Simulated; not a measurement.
**BrH₃Si: density, localisation and related maps**

The calculation's input:

```
crystal:
  periodic: [false, false, false]
  atoms:
    - {symbol: Br, position_ang: [-1.794708, 0.110732, 0.786862]}
    - {symbol: Si, position_ang: [0.407585, 0.337147, -0.625201]}
    - {symbol: H, position_ang: [-0.279026, 1.555309, -1.230671]}
    - {symbol: H, position_ang: [-2.030230, -1.285764, 0.613757]}
    - {symbol: H, position_ang: [0.917619, 1.134196, 0.569182]}
basis:
  gaussian:
    orbitals: def2-TZVPD
hamiltonian:
  xc: {name: PBE0}
output:
  forces: true
  orbitals: {seedname: orbitals}
```

Launched as:

```sh
dft run input.yaml --threads 2 --pin off --max-ram 4350MiB --events-out events.jsonl --progress --plain --runs-dir runs
```

Geometry: PBE0-D4/def2-TZVP.

Computed with an electronic-structure code, isolated molecule in a Gaussian basis; Kohn-Sham density functional theory, functional PBE0.

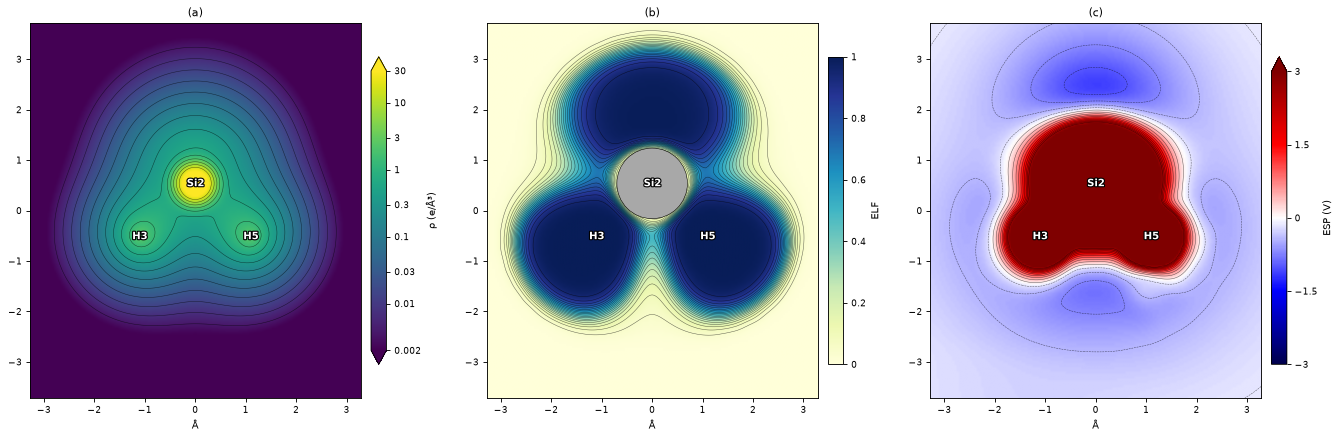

Figure 1. (a) electron density; (b) electron localisation function; (c) electrostatic potential on the plane of atoms H3, Si2 and H5. Grey discs cover the atomic cores in the ELF map.

What does the map show?

The section cuts through Si and H sites. Si–H (1.52 Å): ρ is about 0.75 e/Å³ halfway; the ELF climbs to about 1 towards the hydrogen, as it does in any bond to H. The ELF also peaks beside Si2, away from the bonds: lone-pair regions. In this plane, outside the dense part of the molecule, the potential is most negative (−1.1 V) near Si2.

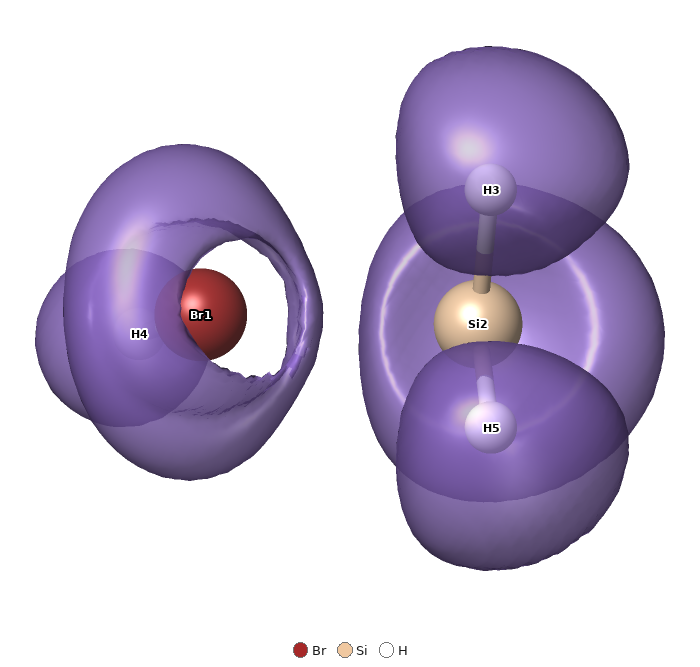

Figure 2. Isosurface of the electron localisation function at 0.8 (purple), seen at a tilt. Only the valence region is drawn (cores and ρ < 0.01 e/Å³ removed).

Describe the localisation domains.

The surface consists of three regions around hydrogen nuclei, one lobe on Si, pointing away from the bonds (lone pairs) and one region wrapped around Br (its lone pairs, merged into a ring or cap). Profiles from the grid: Br–H (1.43 Å): the ELF climbs to about 1 towards the hydrogen.

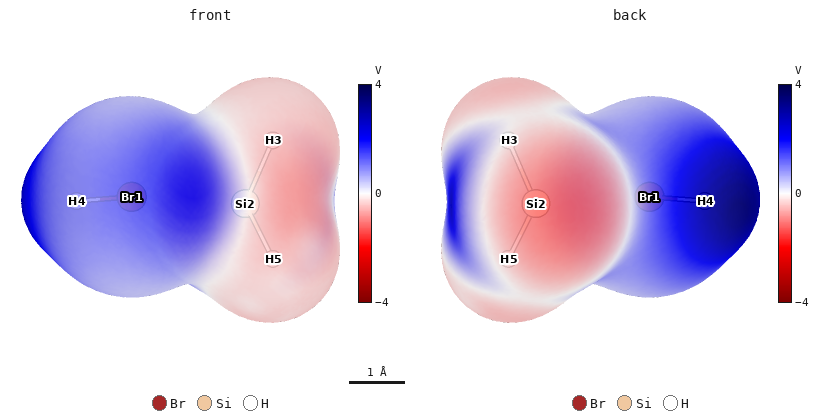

Figure 3. The electrostatic potential painted on the density surface at 0.004 e/bohr³, seen from the front and from behind; the colour scale runs from red (negative) to blue (positive).

Which sites attract a positive test charge, and which a negative one?

A positive charge is drawn to the negative regions and a negative charge to the positive ones. The most negative region (about −1.2 V) lies over Si2, the most positive (about +3.5 V) over H4. Br1 shows a σ-hole: about +1.9 V at the tip opposite its bond, against about +0.5 V on its flanks.

How polar is the molecule by this calculation?

Its dipole moment is 2.76 D.

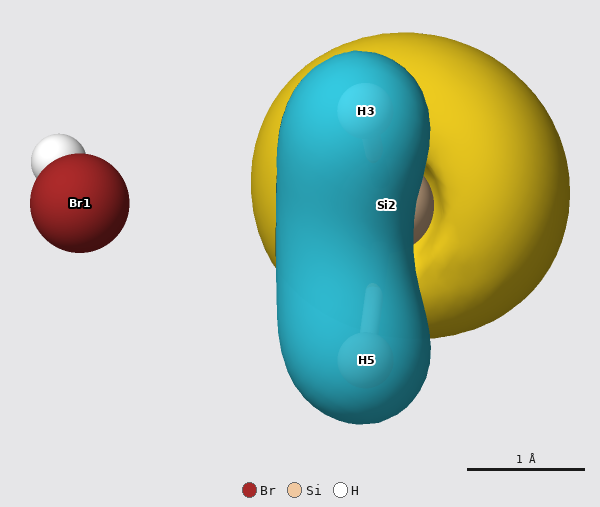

Figure 4. The HOMO at ±0.15 Å⁻³ᐟ² (yellow and cyan are the two phases), seen at a tilt.

Describe this orbital and give its energy.

It lies mainly on Si2 (about 75 %), H3 (about 10 %) and H5 (about 10 %). Its energy is −6.18 eV.

Cost: the run behind this (5 atoms in its input) took 1.7 s of wall time on 2 threads of Arm Neoverse V2. The host was shared, so the time is rough. The program was a development build.
